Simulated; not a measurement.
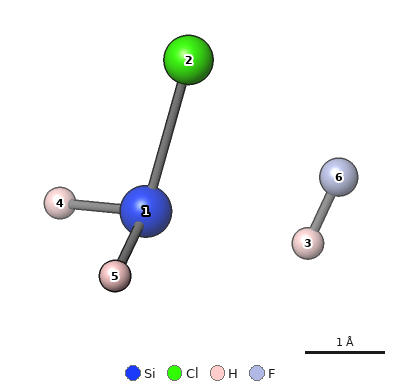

Starting structure of SiH3ClF (multiplicity 2). The picture is a ball-and-stick view, seen at a tilt.

The run was meant to prepare an end point of a later path (reaction) calculation, from a guessed geometry; whether the relaxed structure still is that end point isn't judged here.

All numbers below come from UKS LDA/def2-SVP.

Input
```yaml
crystal:
  periodic: [false, false, false]
  atoms:
    - { symbol: Si, position_ang: [-0.143543, -1.0e-06, 0.22666] }
    - { symbol: Cl, position_ang: [-1.699422, 0.0, 1.643011] }
    - { symbol: H, position_ang: [1.442729, -3.0e-06, 1.837638] }
    - { symbol: H, position_ang: [-0.224852, 1.256458, -0.59972] }
    - { symbol: H, position_ang: [-0.224853, -1.256458, -0.599722] }
    - { symbol: F, position_ang: [0.85134, 4.0e-06, 2.593533] }
magnetization:
  spin_polarized: true
  initial_magnetization: 1
basis:
  gaussian: { orbitals: def2-SVP }
hamiltonian:
  xc: lda
relax:
  f_tol: 0.03
  max_steps: 50
```

Run as
```bash
dft run input.yaml --threads 1 --pin off --max-ram 2048MiB --backend cpu --events-out ev --progress --plain --runs-dir out
```

### Where does the relaxation end?

The energy falls by 22.1 kJ/mol in 17 accepted moves (21 points after the start). The largest force component goes from 0.9 to 0.026 eV/Å. The line search rejected the trial steps at points 3, 10, 14, 20 of the run, counted from 0. The forces were under the threshold at step 7 (counted from 0), but the run went on from there. The atom that moves furthest after the best rigid fit is F6 (0.77 Å). By element the largest moves are F 0.77 Å, H 0.47 Å, Cl 0.40 Å, Si 0.23 Å. Some distances before and after: Si1–F6 2.567 → 2.742 Å, Si1–Cl2 2.104 → 2.055 Å, H3–F6 0.960 → 0.953 Å, Si1–H4 1.506 → 1.510 Å. Cost: 34 s on 1 thread of AMD EPYC 7R43 64-Core Processor (Zen 3), with other jobs on the host, peak memory 0.14 GiB.

Step by step:

```tsv
step	E − E(0), kJ/mol	largest force component, eV/Å	note
0	0.00	0.9022	
1	-13.74	0.4530	
2	-15.30	0.6801	
3	-9.16	2.9003	rejected
4	-16.46	0.1468	
5	-16.77	0.0440	
6	-16.89	0.0812	
7	-16.94	0.0276	
8	-16.95	0.0736	
9	-16.98	0.0277	
10	-12.68	1.7228	rejected
11	-17.00	0.4651	
12	-17.42	0.4515	
13	-18.54	0.4803	
14	-11.19	1.7537	rejected
15	-20.14	0.2529	
16	-21.22	0.1533	
17	-21.52	0.0985	
18	-21.76	0.3509	
19	-22.13	0.0238	
20	-22.06	0.2407	rejected
21	-22.14	0.0265
```

Final geometry:

```xyz
6

Si   -0.2400    0.1940    0.3082
Cl   -1.9701    0.1963    1.4172
H     1.3009    0.2291    1.9722
H    -0.4093    1.1811   -0.8222
H     0.0227   -1.1956   -0.2071
F     1.2971   -0.6049    2.4331
```

After the run, drawn alike:

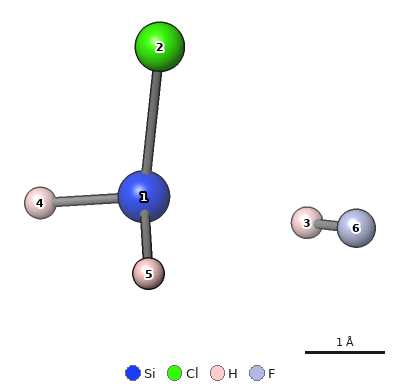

Limits of the set-up: the start holds two separate molecules, 2.3 Å apart at their closest, whose relative position is a soft coordinate and is computed without a dispersion correction.
